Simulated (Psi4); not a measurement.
Property calculation, with input and output: SiH2O

SiH2O, SMILES O=[SiH2], computed with M06-2X/cc-pVDZ-DK, RKS, sfX2C (Psi4 1.11).

The geometry comes from this level: PBE0-D4/def2-TZVP.

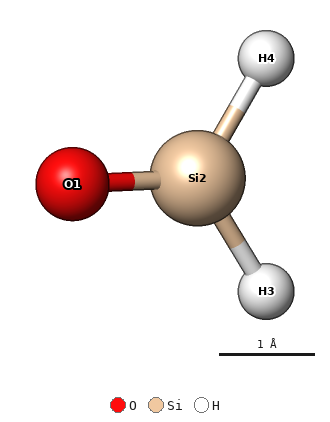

The input geometry (ball-and-stick view, seen at a tilt; atoms are numbered from 1 in the order of the input). Bond lengths as drawn: H–Si 1.49 Å and O–Si 1.52 Å.

Summary:

```csv
quantity,value
outcome,converged
total energy,−366.499272 hartree
basis functions,42
HOMO,−9.53 eV
LUMO,−0.93 eV
dipole moment,3.55 D
hardware,"1 thread of Intel Xeon (Sapphire Rapids), 16 GiB of memory available, shared host"
wall time,8.7 s
peak memory,0.97 GiB
```

Input (input.inp):
```
memory 1600 mb

molecule {
  0 1
  O     -0.283200     0.413500     1.469500
  Si    -0.006700     0.009800     0.034900
  H      0.439900    -1.346000    -0.376200
  H     -0.150000     0.922700    -1.128300
  symmetry c1
}

set basis cc-pVDZ-DK
set puream true
set scf_type pk
set dft_radial_points 99
set dft_spherical_points 590
set relativistic x2c

result, w = energy('m06-2x', return_wfn=True)
oeprop(w, 'DIPOLE', 'QUADRUPOLE', 'MULLIKEN_CHARGES', 'LOWDIN_CHARGES', title='M06-2X')
print_variables()
```

Command:
```bash
psi4 input.inp input.out -n 1
```

What the program printed:
```
Psi4 1.11 release

Relativistic analytic gradients are not implemented yet, re-routing to finite differences.

   => Loading Basis Set <=

    Name: CC-PVDZ-DK
    Role: ORBITAL
    Keyword: BASIS

         ---------------------------------------------------------
                                   SCF
                              RKS Reference
                        1 Threads,   1525 MiB Core
         ---------------------------------------------------------

  ==> Geometry <==

    Molecular point group: c1
    Full point group: C1

    Geometry (in Angstrom), charge = 0, multiplicity = 1:

       Center              X                  Y                   Z               Mass
    ------------   -----------------  -----------------  -----------------  -----------------
         O           -0.186977383068     0.272995298224     0.970132706852    15.994914619570
         SI           0.089522616932    -0.130704701776    -0.464467293148    27.976926534650
         H            0.536122616932    -1.486504701776    -0.875567293148     1.007825032230
         H           -0.053777383068     0.782195298224    -1.627667293148     1.007825032230

  Running in c1 symmetry.

  Rotational constants: A =      5.51980  B =      0.62280  C =      0.55966 [cm^-1]
  Rotational constants: A = 165479.36409  B =  18671.12836  C =  16778.05151 [MHz]
  Nuclear repulsion =   52.484789994440831

  Charge       = 0
  Multiplicity = 1
  Electrons    = 24
  Nalpha       = 12
  Nbeta        = 12

  ==> Algorithm <==

  SCF Algorithm Type is PK.
  DIIS enabled.
  MOM disabled.
  Fractional occupation disabled.
  Guess Type is SAD.
  Energy threshold   = 1.00e-06
  Density threshold  = 1.00e-06
  Integral threshold = 1.00e-12

  ==> Primary Basis <==

  Basis Set: CC-PVDZ-DK
    Blend: CC-PVDZ-DK
    Number of shells: 20
    Number of basis functions: 42
    Number of Cartesian functions: 44
    Spherical Harmonics?: true
    Max angular momentum: 2

  ==> DFT Potential <==

   => LibXC <=

    Version 7.1.2

   => Composite Functional: M06-2X <=

    Deriv               =              1
    GGA                 =           TRUE
    Meta                =           TRUE

    Exchange Hybrid     =           TRUE
    MP2 Hybrid          =          FALSE

   => Exchange Functionals <=

    1.0000   XC_HYB_MGGA_X_M06_2X

   => Exact (HF) Exchange <=

    0.5400               HF

   => Correlation Functionals <=

    1.0000   XC_MGGA_C_M06_2X

   => LibXC Density Thresholds  <==

    XC_MGGA_C_M06_2X:  1.00E-12
    XC_HYB_MGGA_X_M06_2X:  1.00E-15

   => Molecular Quadrature <=

    Radial Scheme          =       TREUTLER
    Pruning Scheme         =           NONE
    Nuclear Scheme         =       TREUTLER

    Blocking Scheme        =         OCTREE
    BS radius alpha        =              1
    Pruning alpha          =              1
    Radial Points          =             99
    Spherical Points       =            590
    Total Points           =         223667
    Total Blocks           =           1696
    Max Points             =            256
    Max Functions          =             42
    Weights Tolerance      =       1.00E-15

   => Loading Basis Set <=

    Name: (CC-PVDZ-DK AUX)
    Role: DECON
    Keyword: BASIS_RELATIVISTIC

  ==> Integral Setup <==

  Using in-core PK algorithm.
   Calculation information:
      Number of atoms:                   4
      Number of AO shells:              20
      Number of primitives:             82
      Number of atomic orbitals:        44
      Number of basis functions:        42

      Integral cutoff                 1.00e-12
      Number of threads:                 1

  Performing in-core PK
  Using 816312 doubles for integral storage.
  We computed 22155 shell quartets total.
  Whereas there are 22155 unique shell quartets.

  ==> DiskJK: Disk-Based J/K Matrices <==

    J tasked:                  Yes
    K tasked:                  Yes
    wK tasked:                  No
    Memory [MiB]:              488
    Schwarz Cutoff:          1E-12

  Cached 100.0% of DFT collocation blocks in 0.640 [GiB].

 OEINTS: Using relativistic (X2C) overlap, kinetic, and potential integrals.
         ------------------------------------------------------------
         Spin-Free X2C Integrals at the One-Electron Level (SFX2C-1e)
         ------------------------------------------------------------

  ==> X2C Options <==

    Computational Basis: CC-PVDZ-DK
    X2C Basis: (CC-PVDZ-DK AUX)
    The X2C Hamiltonian will be computed in the X2C Basis

    Comparing only 42 out of 81 elements of H_Dirac

    The 1-norm of |H_X2C - H_Dirac| is: 46.302139256137

    WARNING: The X2C and Dirac Hamiltonians have substatially different eigenvalues!
             This is probably caused by the recontraction of the basis set.

  Minimum eigenvalue in the overlap matrix is 2.4549904828E-02.
  Reciprocal condition number of the overlap matrix is 7.1495054718E-03.
    Using symmetric orthogonalization.

  ==> Pre-Iterations <==

  SCF Guess: Superposition of Atomic Densities via on-the-fly atomic UHF (no occupation information).

   -------------------------
    Irrep   Nso     Nmo
   -------------------------
     A         42      42
   -------------------------
    Total      42      42
   -------------------------

  ==> Iterations <==

                        Total Energy        Delta E     RMS |[F,P]|

   @RKS iter SAD:  -365.90746693150652   -3.65907e+02   0.00000e+00
   @RKS iter   1:  -366.30759118983161   -4.00124e-01   1.58430e-02 ADIIS/DIIS
   @RKS iter   2:  -365.57168922327111    7.35902e-01   3.39223e-02 ADIIS/DIIS
   @RKS iter   3:  -366.49631298035223   -9.24624e-01   2.21252e-03 ADIIS/DIIS
   @RKS iter   4:  -366.49900575084814   -2.69277e-03   5.82607e-04 ADIIS/DIIS
   @RKS iter   5:  -366.49925954470410   -2.53794e-04   1.19272e-04 ADIIS/DIIS
   @RKS iter   6:  -366.49927116932884   -1.16246e-05   2.68531e-05 DIIS
   @RKS iter   7:  -366.49927207990856   -9.10580e-07   3.97438e-06 DIIS
   @RKS iter   8:  -366.49927213583470   -5.59261e-08   6.52424e-07 DIIS
  Energy and wave function converged.

  ==> Post-Iterations <==

   Electrons on quadrature grid:
      Ntotal   =   23.9999999106 ; deviation = -8.936e-08

    Orbital Energies [Eh]
    ---------------------

    Doubly Occupied:

       1A    -67.228421     2A    -19.615969     3A     -5.629830
       4A     -3.914666     5A     -3.910264     6A     -3.909085
       7A     -1.047151     8A     -0.597292     9A     -0.459499
      10A     -0.424088    11A     -0.380213    12A     -0.350143

    Virtual:

      13A     -0.034047    14A      0.049448    15A      0.095434
      16A      0.178138    17A      0.247266    18A      0.287945
      19A      0.338947    20A      0.363794    21A      0.406953
      22A      0.480359    23A      0.486058    24A      0.496095
      25A      0.675114    26A      0.828790    27A      0.965921
      28A      1.129971    29A      1.138635    30A      1.146097
      31A      1.428441    32A      1.439539    33A      1.452599
      34A      1.673518    35A      1.787112    36A      1.852988
      37A      1.970659    38A      2.723677    39A      2.736333
      40A      2.832157    41A      2.943832    42A      3.223020

    Final Occupation by Irrep:
              A
    DOCC [    12 ]
    NA   [    12 ]
    NB   [    12 ]

  @RKS Final Energy:  -366.49927213583470

   => Energetics <=

    Nuclear Repulsion Energy =             52.4847899944408312
    One-Electron Energy =                -611.2348930942067682
    Two-Electron Energy =                 206.6884888224777796
    DFT Exchange-Correlation Energy =     -14.4376578585465083
    Empirical Dispersion Energy =           0.0000000000000000
    VV10 Nonlocal Energy =                  0.0000000000000000
    Total Energy =                       -366.4992721358347012

Computation Completed

Properties will be evaluated at   0.000000,   0.000000,   0.000000 [a0]

Properties computed using the SCF density matrix

 Multipole Moments:

 ------------------------------------------------------------------------------------
     Multipole            Electronic (a.u.)      Nuclear  (a.u.)        Total (a.u.)
 ------------------------------------------------------------------------------------

 L = 1.  Multiply by 2.5417464519 to convert [e a0] to [Debye]
 Dipole X            :         -0.1987616            0.4532372            0.2544756
 Dipole Y            :          0.2902609           -0.6618064           -0.3715455
 Dipole Z            :          1.0320580           -2.3521705           -1.3201125
 Magnitude           :                                                    1.3948121

 ------------------------------------------------------------------------------------

	total time  =          7 seconds =       0.12 minutes

Properties will be evaluated at   0.000000,   0.000000,   0.000000 [a0]

Properties computed using the M06-2X density matrix

 Multipole Moments:

 ------------------------------------------------------------------------------------
     Multipole            Electronic (a.u.)      Nuclear  (a.u.)        Total (a.u.)
 ------------------------------------------------------------------------------------

 L = 1.  Multiply by 2.5417464519 to convert [e a0] to [Debye]
 Dipole X            :         -0.1987616            0.4532372            0.2544756
 Dipole Y            :          0.2902609           -0.6618064           -0.3715455
 Dipole Z            :          1.0320580           -2.3521705           -1.3201125
 Magnitude           :                                                    1.3948121

 L = 2.  Multiply by 1.3450342976 to convert [e a0^2] to [Debye ang]
 Quadrupole XX       :        -15.1174381            2.4361947          -12.6812434
 Quadrupole XY       :          5.5776654           -5.0394123            0.5382532
 Quadrupole XZ       :          9.0485467           -8.6246477            0.4238990
 Quadrupole YY       :        -27.2347284           13.0590600          -14.1756684
 Quadrupole YZ       :        -11.0184032           10.7025790           -0.3158242
 Quadrupole ZZ       :        -65.3678826           49.8713373          -15.4965453
 Traceless XX        :         20.7892450          -19.3526693            1.4365757
 Traceless YY        :          8.6719546           -8.7298040           -0.0578494
 Traceless ZZ        :        -29.4611996           28.0824733           -1.3787263

 ------------------------------------------------------------------------------------
  Mulliken Charges: (a.u.)
   Center  Symbol    Alpha    Beta     Spin     Total
       1     O     4.20820  4.20820  0.00000 -0.41641
       2    SI     6.72550  6.72550  0.00000  0.54899
       3     H     0.53315  0.53315  0.00000 -0.06629
       4     H     0.53315  0.53315  0.00000 -0.06629

   Total alpha = 12.00000, Total beta = 12.00000, Total charge = -0.00000

  Lowdin Charges: (a.u.)
   Center  Symbol    Alpha    Beta     Spin     Total
       1     O     4.14233  4.14233  0.00000 -0.28465
       2    SI     6.78465  6.78465  0.00000  0.43071
       3     H     0.53652  0.53652  0.00000 -0.07303
       4     H     0.53651  0.53651  0.00000 -0.07302

  Total alpha = 12.00000, Total beta = 12.00000, Total charge =  0.00000

  Variable Map:
  ----------------------------------------------------------------------------
  "CURRENT ENERGY"              =>    -366.499272135835
  "CURRENT REFERENCE ENERGY"    =>    -366.499272135835
  "DD SOLVATION ENERGY"         =>       0.000000000000
  "DFT FUNCTIONAL TOTAL ENERGY" =>    -366.499272135835
  "DFT TOTAL ENERGY"            =>    -366.499272135835
  "DFT VV10 ENERGY"             =>       0.000000000000
  "DFT XC ENERGY"               =>     -14.437657858547
  "GRID ELECTRONS ALPHA"        =>      11.999999955322
  "GRID ELECTRONS BETA"         =>      11.999999955322
  "GRID ELECTRONS TOTAL"        =>      23.999999910644
  "NUCLEAR REPULSION ENERGY"    =>      52.484789994441
  "ONE-ELECTRON ENERGY"         =>    -611.234893094207
  "PCM POLARIZATION ENERGY"     =>       0.000000000000
  "PE ENERGY"                   =>       0.000000000000
  "SCF ITERATION ENERGY"        =>    -366.499272135835
  "SCF ITERATIONS"              =>       8.000000000000
  "SCF TOTAL ENERGY"            =>    -366.499272135835
  "TWO-ELECTRON ENERGY"         =>     206.688488822478
  "XC GRID RADIAL POINTS"       =>      99.000000000000
  "XC GRID SPHERICAL POINTS"    =>     590.000000000000
  "XC GRID TOTAL POINTS"        =>  223667.000000000000

  Array Variable Map:
  ----------------------------------------------------------------------------
  "CURRENT DIPOLE"              =>       0.254475575584 ... -1.320112513886 1 by 3
  "M06-2X DIPOLE"               =>       0.254475575584 ... -1.320112513886 1 by 3
  "M06-2X QUADRUPOLE"           =>     -12.681243390120 ... -15.496545293783 1 by 6
  "SCF DIPOLE"                  =>       0.254475575584 ... -1.320112513886 1 by 3
  "SCF TOTAL ENERGIES"          =>    -365.907466931507 ... -366.499272135835 1 by 9

    Psi4 run time: 0:00:06.81
```

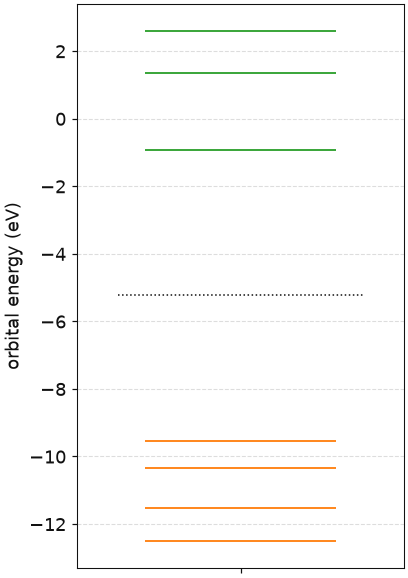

Orbital energies near the frontier; the dotted line parts filled from empty levels, and levels within 0.02 eV of each other stand side by side. Highest filled −9.53 eV, lowest empty −0.93 eV, 8.60 eV apart.

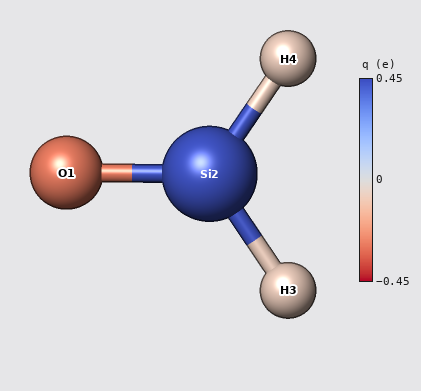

Löwdin charges, as the colour of each atom (ball-and-stick view, seen on its broad side; atoms are numbered from 1 in the order of the input). By element: O −0.28, Si +0.43 and H −0.07 e.
